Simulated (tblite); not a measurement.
## C5H4F4O: geometry relaxation

System: C5H4F4O.
Method: GFN2-xTB geometry optimisation, gas phase (tblite 0.8.0).

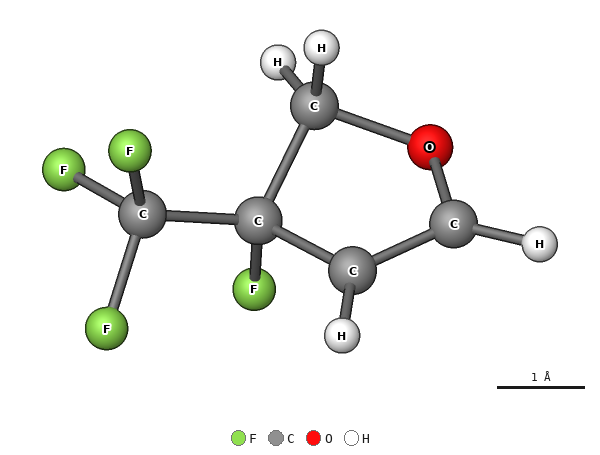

Figure 1. The structure as given in the input (ball-and-stick view, seen at a tilt). Bond lengths as drawn: C–C 1.33 to 1.51 Å, C–F 1.35 to 1.41 Å, C–H 1.09 to 1.13 Å and C–O 1.38 to 1.43 Å.

Input file
```
{"job": {"kind": "relax", "xc": "GFN2-xTB", "basis": "xTB"}, "charge": 0, "multiplicity": 1}
F      1.501000     0.012700    -1.838900
C      1.602600    -0.051600    -0.493100
F      2.271700    -1.246000    -0.169400
F      2.439300     0.999000    -0.098200
C      0.370400     0.008500     0.319900
F      0.669600    -0.077400     1.656500
C     -0.622900    -1.083200     0.044600
C     -1.843300    -0.612500     0.311000
O     -1.699600     0.702000     0.719300
C     -0.522200     1.208800     0.090500
H     -0.402200    -2.106300    -0.299700
H     -2.790300    -1.192600     0.207300
H     -0.160300     2.142200     0.529000
H     -0.814600     1.295900    -1.000900
```

The first line tells a small driver script what to run in tblite; the rest is the geometry in Å.

Command:
```bash
OMP_NUM_THREADS=1 python <driver script> task.json out
```

Output
```
step      E/eV     max force
  0    -971.17401    2.956
  1    -971.52484    1.448
  2    -971.67174    0.995
  3    -971.74858    0.739
  4    -971.80977    0.656
  5    -971.83622    0.672
  6    -971.87847    0.524
  7    -971.93070    0.502
  8    -971.95444    0.382
  9    -971.97288    0.399
 10    -971.98932    0.326
 11    -972.00982    0.392
 12    -972.03169    0.427
 13    -972.05366    0.308
 14    -972.07344    0.326
 15    -972.09084    0.347
 16    -972.10515    0.279
 17    -972.11690    0.235
 18    -972.12714    0.252
 19    -972.13805    0.284
 20    -972.15107    0.325
 21    -972.16241    0.266
 22    -972.16851    0.285
 23    -972.17487    0.235
 24    -972.18012    0.187
 25    -972.18803    0.155
 26    -972.19267    0.162
 27    -972.19800    0.152
 28    -972.20167    0.150
 29    -972.20509    0.136
 30    -972.20839    0.154
 31    -972.21193    0.155
 32    -972.21510    0.136
 33    -972.21771    0.151
 34    -972.22013    0.171
 35    -972.22221    0.105
 36    -972.22398    0.091
 37    -972.22544    0.094
 38    -972.22681    0.092
 39    -972.22800    0.082
 40    -972.22897    0.084
 41    -972.22972    0.078
 42    -972.23037    0.064
 43    -972.23095    0.053
 44    -972.23149    0.053
 45    -972.23193    0.059
 46    -972.23220    0.039
 47    -972.23234    0.032
 48    -972.23245    0.028
 49    -972.23259    0.035
 50    -972.23279    0.044
 51    -972.23305    0.038
 52    -972.23325    0.031
 53    -972.23335    0.021
 54    -972.23339    0.018
 55    -972.23342    0.013
 56    -972.23344    0.012
 57    -972.23346    0.012
 58    -972.23347    0.014
 59    -972.23349    0.013
 60    -972.23351    0.015
 61    -972.23354    0.015
 62    -972.23356    0.014
 63    -972.23358    0.015
 64    -972.23361    0.014
 65    -972.23364    0.015
 66    -972.23367    0.017
 67    -972.23370    0.022
 68    -972.23373    0.023
 69    -972.23378    0.020
 70    -972.23385    0.027
 71    -972.23392    0.026
 72    -972.23398    0.019
 73    -972.23401    0.010
 74    -972.23403    0.010
```

Trajectory as extended XYZ (Å, eV, eV/Å), 16 of the 75 frames kept, from step=0 to step=74
```
14
Properties=species:S:1:pos:R:3:forces:R:3 step=0 energy=-971.17401
F     1.5010    0.0127   -1.8389   -0.1230  -0.0990   1.3380
C     1.6026   -0.0516   -0.4931    2.9160  -0.3270   0.3570
F     2.2717   -1.2460   -0.1694   -0.5590   1.6980  -0.8050
F     2.4393    0.9990   -0.0982   -0.7120  -1.3670  -0.7790
C     0.3704    0.0085    0.3199   -0.8890  -0.4140  -0.5720
F     0.6696   -0.0774    1.6565    0.7650   0.2150   0.2870
C    -0.6229   -1.0832    0.0446   -0.5870  -1.9550  -0.9970
C    -1.8433   -0.6125    0.3110    0.7830  -0.0310   0.1370
O    -1.6996    0.7020    0.7193   -2.0810   0.5950  -0.3220
C    -0.5222    1.2088    0.0905   -0.9260  -0.4520  -0.3280
H    -0.4022   -2.1063   -0.2997    0.0930   0.9070   0.3690
H    -2.7903   -1.1926    0.2073    0.8580   1.2040   0.4870
H    -0.1603    2.1422    0.5290   -0.3310  -0.2320   0.0210
H    -0.8146    1.2959   -1.0009    0.7940   0.2560   0.8080
14
Properties=species:S:1:pos:R:3:forces:R:3 step=5 energy=-971.83622
F     1.4874    0.0063   -1.7825   -0.1680   0.0400  -0.1910
C     1.6516   -0.0577   -0.4576    0.3550  -0.0150  -0.2020
F     2.3109   -1.1977   -0.2152   -0.0200   0.1480   0.0150
F     2.4629    0.9570   -0.1325   -0.0650  -0.0740   0.0340
C     0.3397   -0.0224    0.2988    0.1290   0.1100   0.1310
F     0.7315   -0.0671    1.6397    0.1050  -0.1120   0.1230
C    -0.6367   -1.1223    0.0056   -0.3090   0.1260   0.2750
C    -1.8261   -0.6024    0.3277    0.2460  -0.3300  -0.3230
O    -1.8342    0.7157    0.6210    0.1750   0.0410  -0.3150
C    -0.5879    1.1757    0.1105    0.1940   0.0950  -0.2560
H    -0.3797   -2.1177   -0.2878   -0.0180  -0.0020   0.1660
H    -2.7624   -1.0938    0.2697   -0.6030  -0.1940   0.2240
H    -0.2149    2.0952    0.5454   -0.2250   0.0450   0.4530
H    -0.7428    1.3306   -0.9650    0.2030   0.1210  -0.1340
14
Properties=species:S:1:pos:R:3:forces:R:3 step=10 energy=-971.98932
F     1.4483    0.0157   -1.7986    0.0540   0.0330  -0.0450
C     1.6708   -0.0565   -0.4775   -0.3000  -0.0100  -0.0670
F     2.3529   -1.1739   -0.2469   -0.0180  -0.2040  -0.0720
F     2.4822    0.9510   -0.1520   -0.1230   0.1690  -0.0650
C     0.3518   -0.0323    0.3040   -0.1150   0.0610   0.1690
F     0.7872   -0.0867    1.6423   -0.1450   0.0140  -0.1730
C    -0.6500   -1.1389    0.0513    0.1870  -0.0580  -0.0130
C    -1.8611   -0.6277    0.2728    0.0020   0.1510   0.0800
O    -1.8657    0.7090    0.4575    0.0210   0.2140  -0.0630
C    -0.5699    1.1778    0.0896   -0.0650  -0.0350   0.0790
H    -0.3689   -2.1319   -0.2167    0.0010  -0.1790   0.2330
H    -2.8406   -1.0723    0.3624    0.2440  -0.1260  -0.1750
H    -0.3203    2.0638    0.6780    0.0190  -0.1820  -0.0480
H    -0.6176    1.4026   -0.9884    0.2360   0.1510   0.1590
14
Properties=species:S:1:pos:R:3:forces:R:3 step=15 energy=-972.09084
F     1.4192    0.0323   -1.8351   -0.2100  -0.0820   0.0220
C     1.6288   -0.0613   -0.5153    0.0870   0.0530   0.0300
F     2.3295   -1.1818   -0.3117   -0.0700   0.1970  -0.0240
F     2.4094    0.9821   -0.1995    0.0400  -0.1210   0.0410
C     0.3369   -0.0432    0.3131    0.0620  -0.1170  -0.2130
F     0.7832   -0.0938    1.6315    0.1540   0.0800   0.1570
C    -0.6470   -1.1598    0.1026   -0.0540   0.0280  -0.0290
C    -1.8575   -0.6133    0.2392    0.0310  -0.1570  -0.0450
O    -1.8858    0.7362    0.2945    0.0250  -0.3140  -0.1450
C    -0.5549    1.1849    0.0895    0.0580  -0.0210   0.0350
H    -0.3700   -2.1908   -0.0272   -0.0810   0.2110   0.2190
H    -2.8011   -1.1152    0.3485   -0.0840   0.0840  -0.2050
H    -0.3754    1.9928    0.7921    0.2240   0.0890   0.0720
H    -0.4160    1.5305   -0.9445   -0.1810   0.0700   0.0850
14
Properties=species:S:1:pos:R:3:forces:R:3 step=20 energy=-972.15107
F     1.3333    0.0259   -1.8474   -0.0460   0.0740  -0.0170
C     1.6030   -0.0551   -0.5373    0.0840  -0.1020  -0.0610
F     2.3193   -1.1600   -0.3604    0.1490  -0.1650  -0.0070
F     2.3867    0.9838   -0.2276    0.0080   0.0340  -0.1170
C     0.3397   -0.0586    0.3114    0.0330   0.1780   0.2630
F     0.8232   -0.0718    1.6304    0.0540   0.0110  -0.0310
C    -0.6395   -1.1722    0.1394    0.0000  -0.0320   0.1230
C    -1.8549   -0.6337    0.1888    0.0500   0.1090  -0.0890
O    -1.8810    0.7100    0.1607   -0.0370   0.2940   0.1330
C    -0.5371    1.1817    0.1023   -0.1010   0.0400  -0.0460
H    -0.3796   -2.2028    0.1678    0.1150  -0.2000   0.0210
H    -2.8077   -1.1225    0.2560   -0.0770   0.0250  -0.1770
H    -0.3521    1.9394    0.8738   -0.1610  -0.1900  -0.0260
H    -0.3539    1.6357   -0.8801   -0.0710  -0.0770   0.0290
14
Properties=species:S:1:pos:R:3:forces:R:3 step=25 energy=-972.18803
F     1.2820    0.0287   -1.8510    0.0170  -0.1140   0.0540
C     1.6025   -0.0698   -0.5514   -0.1380   0.0450   0.0550
F     2.3365   -1.1703   -0.3933   -0.0640   0.0510  -0.0870
F     2.3824    0.9815   -0.2732    0.0630  -0.0240  -0.0500
C     0.3507   -0.0565    0.3393   -0.0120  -0.0520   0.0260
F     0.8621   -0.0493    1.6423    0.0180   0.0620  -0.0560
C    -0.6365   -1.1761    0.1916    0.0000  -0.0050   0.0170
C    -1.8511   -0.6267    0.1519    0.0090  -0.0700   0.0470
O    -1.8816    0.7189    0.1286    0.0660  -0.0720  -0.0340
C    -0.5389    1.1805    0.1109    0.0620  -0.0270   0.1000
H    -0.3691   -2.2130    0.2611   -0.0350   0.1410  -0.0420
H    -2.8145   -1.1066    0.1543    0.0520   0.0120  -0.1010
H    -0.3803    1.8943    0.9194   -0.0820   0.1140   0.0380
H    -0.3450    1.6640   -0.8526    0.0440  -0.0620   0.0340
14
Properties=species:S:1:pos:R:3:forces:R:3 step=30 energy=-972.20839
F     1.2131    0.0002   -1.8549   -0.1520   0.0200  -0.0190
C     1.5745   -0.0754   -0.5670    0.0670  -0.0360  -0.0300
F     2.3213   -1.1717   -0.4521   -0.0420  -0.0630   0.1170
F     2.3730    0.9751   -0.3354   -0.0310  -0.0170  -0.0100
C     0.3583   -0.0545    0.3768    0.0390   0.0360  -0.0250
F     0.9102   -0.0119    1.6518    0.0710  -0.0200   0.0950
C    -0.6294   -1.1763    0.2504    0.0280   0.0500  -0.0030
C    -1.8389   -0.6337    0.1194    0.0570   0.0460  -0.1080
O    -1.8660    0.7099    0.0610   -0.0040   0.0190  -0.0040
C    -0.5294    1.1817    0.1449   -0.0490   0.0330  -0.0190
H    -0.3687   -2.2047    0.3754    0.0250  -0.0290  -0.0710
H    -2.7981   -1.1051    0.0144    0.0020  -0.0680   0.0550
H    -0.4327    1.8735    0.9868   -0.0450   0.0210  -0.0620
H    -0.2880    1.6925   -0.7937    0.0360   0.0080   0.0830
14
Properties=species:S:1:pos:R:3:forces:R:3 step=35 energy=-972.22221
F     1.1362   -0.0216   -1.8483    0.0190  -0.0470   0.0770
C     1.5563   -0.0847   -0.5742   -0.0700   0.0090   0.0550
F     2.2905   -1.1887   -0.4539   -0.0270   0.0050  -0.0170
F     2.3665    0.9633   -0.3835    0.0260  -0.0250  -0.0670
C     0.3690   -0.0429    0.4061   -0.0440   0.0390   0.0650
F     0.9538    0.0030    1.6684   -0.0590  -0.0130  -0.0410
C    -0.6157   -1.1659    0.2758   -0.0120  -0.0300  -0.0230
C    -1.8204   -0.6334    0.0756    0.0140  -0.0440   0.0650
O    -1.8566    0.7092    0.0126    0.0670  -0.0090  -0.0300
C    -0.5283    1.1882    0.1674    0.0150   0.0340  -0.0300
H    -0.3590   -2.1975    0.3967    0.0340   0.0330  -0.0390
H    -2.7717   -1.1249   -0.0337    0.0610   0.0170  -0.0200
H    -0.4912    1.8812    1.0106    0.0320  -0.0390   0.0590
H    -0.2301    1.7144   -0.7420   -0.0560   0.0700  -0.0550
14
Properties=species:S:1:pos:R:3:forces:R:3 step=39 energy=-972.22800
F     1.0827   -0.0437   -1.8324   -0.0280  -0.0530  -0.0340
C     1.5361   -0.0912   -0.5711    0.0560  -0.0010  -0.0350
F     2.2651   -1.1998   -0.4590   -0.0050  -0.0200   0.0180
F     2.3632    0.9508   -0.4288    0.0230   0.0010   0.0110
C     0.3713   -0.0319    0.4297    0.0330   0.0000  -0.0690
F     0.9682    0.0157    1.6801   -0.0620   0.0340   0.0410
C    -0.6049   -1.1623    0.2942    0.0280   0.0120   0.0130
C    -1.8033   -0.6369    0.0573   -0.0140   0.0430  -0.0120
O    -1.8418    0.7059   -0.0178   -0.0210   0.0200  -0.0010
C    -0.5240    1.1977    0.1779   -0.0120   0.0060   0.0120
H    -0.3439   -2.1903    0.4208    0.0530  -0.0220  -0.0200
H    -2.7436   -1.1333   -0.0939   -0.0240  -0.0040   0.0130
H    -0.5070    1.8707    1.0387   -0.0130  -0.0140   0.0300
H    -0.2188    1.7481   -0.7177   -0.0130  -0.0040   0.0350
14
Properties=species:S:1:pos:R:3:forces:R:3 step=44 energy=-972.23149
F     1.0775   -0.0651   -1.8292    0.0520  -0.0050   0.0070
C     1.5419   -0.0947   -0.5696   -0.0150  -0.0110   0.0100
F     2.2602   -1.2091   -0.4440    0.0150   0.0040   0.0030
F     2.3771    0.9422   -0.4394   -0.0120  -0.0280  -0.0360
C     0.3736   -0.0246    0.4257   -0.0340   0.0290   0.0200
F     0.9462    0.0247    1.6889    0.0210   0.0190  -0.0180
C    -0.5981   -1.1574    0.2853   -0.0250  -0.0090  -0.0360
C    -1.8007   -0.6338    0.0597   -0.0040  -0.0340  -0.0080
O    -1.8459    0.7086   -0.0103    0.0250  -0.0150   0.0280
C    -0.5271    1.2019    0.1795   -0.0310   0.0300  -0.0060
H    -0.3210   -2.1854    0.3859   -0.0040   0.0180   0.0070
H    -2.7416   -1.1324   -0.0825   -0.0120  -0.0090   0.0000
H    -0.5101    1.8696    1.0449    0.0060  -0.0080   0.0020
H    -0.2326    1.7550   -0.7170    0.0170   0.0180   0.0280
14
Properties=species:S:1:pos:R:3:forces:R:3 step=49 energy=-972.23259
F     1.0737   -0.0777   -1.8292    0.0050  -0.0180  -0.0200
C     1.5389   -0.0992   -0.5704   -0.0020   0.0050  -0.0110
F     2.2571   -1.2135   -0.4397   -0.0090  -0.0040   0.0240
F     2.3778    0.9351   -0.4562    0.0110   0.0220   0.0090
C     0.3723   -0.0189    0.4277    0.0100  -0.0180  -0.0030
F     0.9489    0.0350    1.6889    0.0050  -0.0050  -0.0240
C    -0.5962   -1.1555    0.2838    0.0030   0.0020   0.0130
C    -1.7992   -0.6362    0.0529   -0.0050   0.0110   0.0060
O    -1.8454    0.7072   -0.0145   -0.0130   0.0060  -0.0060
C    -0.5308    1.2062    0.1843    0.0210  -0.0260   0.0100
H    -0.3134   -2.1814    0.3885   -0.0110   0.0070  -0.0020
H    -2.7401   -1.1354   -0.0921    0.0160   0.0030  -0.0040
H    -0.5178    1.8651    1.0564   -0.0110  -0.0020   0.0090
H    -0.2266    1.7687   -0.7025   -0.0200   0.0160  -0.0020
14
Properties=species:S:1:pos:R:3:forces:R:3 step=54 energy=-972.23339
F     1.0832   -0.0929   -1.8360    0.0020  -0.0090  -0.0010
C     1.5403   -0.1012   -0.5744   -0.0020   0.0000  -0.0010
F     2.2555   -1.2155   -0.4244    0.0090   0.0110  -0.0050
F     2.3791    0.9346   -0.4645   -0.0110  -0.0070  -0.0010
C     0.3725   -0.0167    0.4221   -0.0010   0.0060  -0.0020
F     0.9568    0.0380    1.6795   -0.0010  -0.0060   0.0100
C    -0.5964   -1.1533    0.2833   -0.0050   0.0070   0.0030
C    -1.8002   -0.6349    0.0533    0.0140   0.0000  -0.0110
O    -1.8475    0.7082   -0.0163    0.0090   0.0010   0.0000
C    -0.5331    1.2077    0.1877   -0.0090   0.0100  -0.0020
H    -0.3139   -2.1790    0.3880   -0.0060  -0.0010  -0.0010
H    -2.7390   -1.1363   -0.0952    0.0020   0.0040   0.0070
H    -0.5243    1.8574    1.0674    0.0010  -0.0080  -0.0020
H    -0.2338    1.7834   -0.6926   -0.0020  -0.0060   0.0050
14
Properties=species:S:1:pos:R:3:forces:R:3 step=59 energy=-972.23349
F     1.0816   -0.0979   -1.8370   -0.0050  -0.0040   0.0040
C     1.5392   -0.1021   -0.5755    0.0040   0.0020   0.0000
F     2.2572   -1.2142   -0.4242    0.0040  -0.0010   0.0020
F     2.3765    0.9348   -0.4682   -0.0010   0.0120  -0.0050
C     0.3729   -0.0160    0.4226    0.0000  -0.0070   0.0030
F     0.9586    0.0377    1.6796   -0.0030   0.0020  -0.0020
C    -0.5961   -1.1523    0.2852   -0.0050  -0.0070  -0.0060
C    -1.7986   -0.6343    0.0499   -0.0080   0.0010   0.0070
O    -1.8463    0.7086   -0.0208    0.0040   0.0010   0.0000
C    -0.5333    1.2086    0.1888    0.0060  -0.0060  -0.0010
H    -0.3152   -2.1784    0.3912   -0.0010   0.0030  -0.0010
H    -2.7377   -1.1358   -0.0966    0.0020   0.0020  -0.0030
H    -0.5273    1.8540    1.0716    0.0000   0.0010  -0.0030
H    -0.2321    1.7869   -0.6887    0.0030   0.0020   0.0040
14
Properties=species:S:1:pos:R:3:forces:R:3 step=64 energy=-972.23361
F     1.0760   -0.1055   -1.8363   -0.0010  -0.0020  -0.0030
C     1.5386   -0.1029   -0.5767   -0.0070   0.0010   0.0010
F     2.2627   -1.2110   -0.4249    0.0020   0.0110   0.0080
F     2.3699    0.9397   -0.4759    0.0000  -0.0030  -0.0040
C     0.3737   -0.0178    0.4238    0.0000   0.0040  -0.0010
F     0.9599    0.0373    1.6801    0.0000  -0.0060   0.0000
C    -0.5972   -1.1527    0.2867    0.0070   0.0040   0.0070
C    -1.7983   -0.6332    0.0475    0.0030  -0.0020  -0.0040
O    -1.8430    0.7095   -0.0284   -0.0080  -0.0010   0.0050
C    -0.5312    1.2079    0.1903    0.0010   0.0010   0.0020
H    -0.3182   -2.1784    0.3982    0.0000  -0.0090  -0.0040
H    -2.7369   -1.1343   -0.1013   -0.0090   0.0010  -0.0030
H    -0.5306    1.8488    1.0764    0.0050   0.0010   0.0020
H    -0.2261    1.7921   -0.6816    0.0080   0.0000  -0.0070
14
Properties=species:S:1:pos:R:3:forces:R:3 step=69 energy=-972.23378
F     1.0764   -0.1191   -1.8362    0.0030  -0.0070   0.0020
C     1.5389   -0.1024   -0.5766    0.0080   0.0010  -0.0020
F     2.2734   -1.2017   -0.4139   -0.0020  -0.0090  -0.0030
F     2.3627    0.9473   -0.4851   -0.0100   0.0090  -0.0010
C     0.3736   -0.0192    0.4228   -0.0030  -0.0040   0.0040
F     0.9583    0.0322    1.6798    0.0090   0.0020   0.0070
C    -0.5983   -1.1531    0.2848   -0.0110  -0.0090  -0.0120
C    -1.7993   -0.6320    0.0480   -0.0060   0.0020  -0.0050
O    -1.8425    0.7108   -0.0262   -0.0040   0.0060  -0.0040
C    -0.5297    1.2075    0.1909   -0.0070   0.0020   0.0040
H    -0.3220   -2.1804    0.3906    0.0070   0.0030   0.0040
H    -2.7404   -1.1298   -0.0992    0.0100  -0.0010  -0.0020
H    -0.5288    1.8463    1.0781    0.0110   0.0140   0.0100
H    -0.2231    1.7932   -0.6799   -0.0040  -0.0090  -0.0020
14
Properties=species:S:1:pos:R:3:forces:R:3 step=74 energy=-972.23403
F     1.0755   -0.1396   -1.8344   -0.0030  -0.0040   0.0000
C     1.5387   -0.1020   -0.5756   -0.0060  -0.0050   0.0030
F     2.2862   -1.1905   -0.4005    0.0050   0.0030  -0.0020
F     2.3479    0.9602   -0.4984    0.0000  -0.0030   0.0070
C     0.3731   -0.0218    0.4243    0.0010   0.0010   0.0010
F     0.9578    0.0255    1.6818    0.0010  -0.0060  -0.0050
C    -0.6005   -1.1541    0.2802    0.0070   0.0070  -0.0010
C    -1.8005   -0.6293    0.0462   -0.0030   0.0030   0.0010
O    -1.8422    0.7140   -0.0188   -0.0050   0.0020   0.0040
C    -0.5279    1.2073    0.1951    0.0060  -0.0010   0.0010
H    -0.3255   -2.1822    0.3812    0.0040   0.0040   0.0010
H    -2.7415   -1.1254   -0.1048   -0.0040  -0.0050  -0.0010
H    -0.5196    1.8494    1.0803   -0.0040  -0.0020  -0.0010
H    -0.2222    1.7881   -0.6789    0.0020   0.0060  -0.0060
```

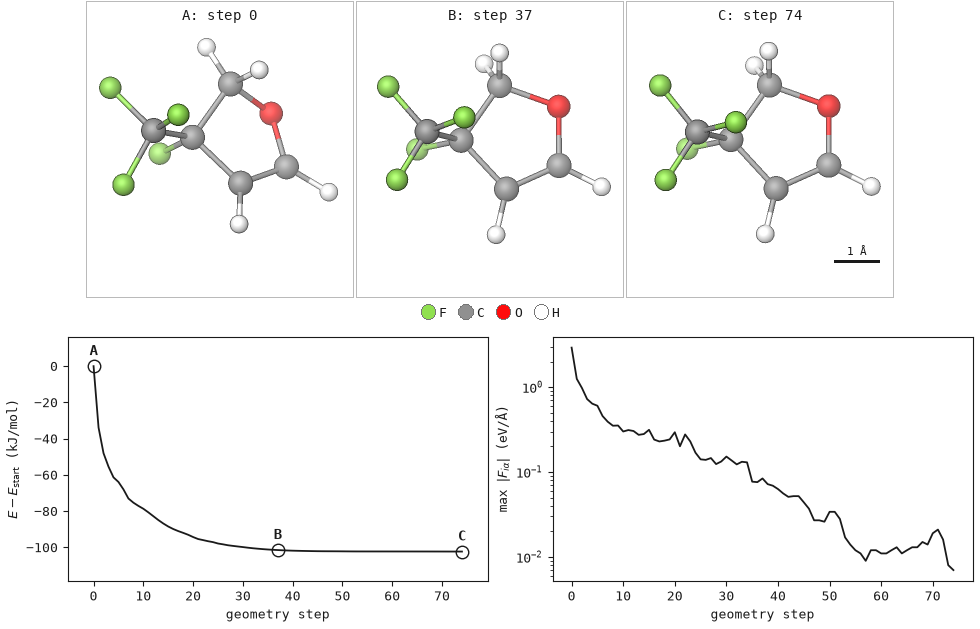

Figure 2. Frames of the relaxation (ball-and-stick view, seen at a tilt) above the curves, on which the letters mark them (steps are counted from 0).

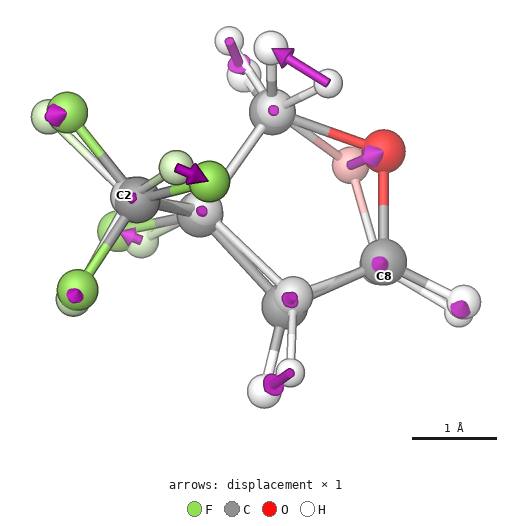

Figure 3. Start (faint) and end (solid) with the displacements as pink arrows, at true length (ball-and-stick view, seen at a tilt). The two geometries are laid on each other by the best rigid fit. The largest move after the best rigid fit is that of H14, 0.83 Å. By element the largest moves are H 0.83 Å, O 0.76 Å, F 0.44 Å, C 0.28 Å. Distances before and after: C2–F3 1.407 → 1.332 Å, C2–F4 1.400 → 1.338 Å, C2–C5 1.477 → 1.538 Å, C8–H12 1.115 → 1.074 Å. Among the angles that change: O9–C8–H12 127.6° → 115.3°, C5–C10–O9 97.9° → 106.6°, F1–C2–C5 118.9° → 110.5°. The energy falls by 102.3 kJ/mol in 74 geometry steps. The largest force component goes from 2.9 to 0.007 eV/Å. (Atoms are counted from 1 in the order of the input.)

Key numbers

- outcome: converged
- total energy: −972.2340 eV
- hardware: 1 CPU thread, shared host
- wall time: 0.68 s
- peak memory: 0.18 GiB

Hardware: one thread of Arm Neoverse N1. The machine was shared with other jobs.
